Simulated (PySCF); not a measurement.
```xyz
9
charge -1, multiplicity 1
C     1.5643    0.0529   -0.2041
C     0.3662   -0.2924    0.2955
C    -0.9734    0.1503   -0.1855
S    -1.8091    1.0426    1.1644
H     1.6432    0.7107   -1.0780
H     2.5024   -0.2606    0.2678
H     0.3213   -0.9219    1.1950
H    -1.5503   -0.7464   -0.5037
H    -0.8417    0.7645   -1.1011
```

Describe the molecule in this file.

Formula C3H5S(-). Its SMILES string is `C=CC[S-]`. It has no ring. Among its groups: alkene. This geometry has C1 symmetry. Coordination: 2 C trigonal planar; 1 C tetrahedral.

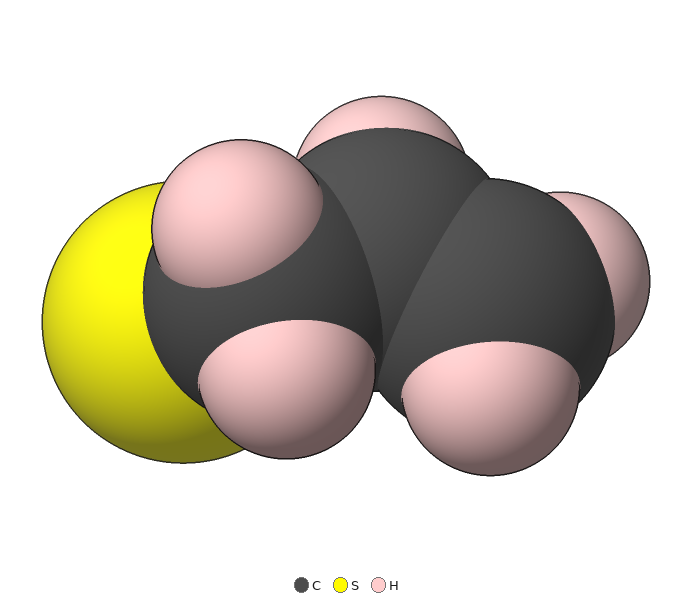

(Drawn from a calculation with PySCF.)

Cost: the B3LYP/pcJ-1 indirect spin-spin coupling run behind this (9 atoms in its input) took 24 s of wall time on one thread (processor not recorded).
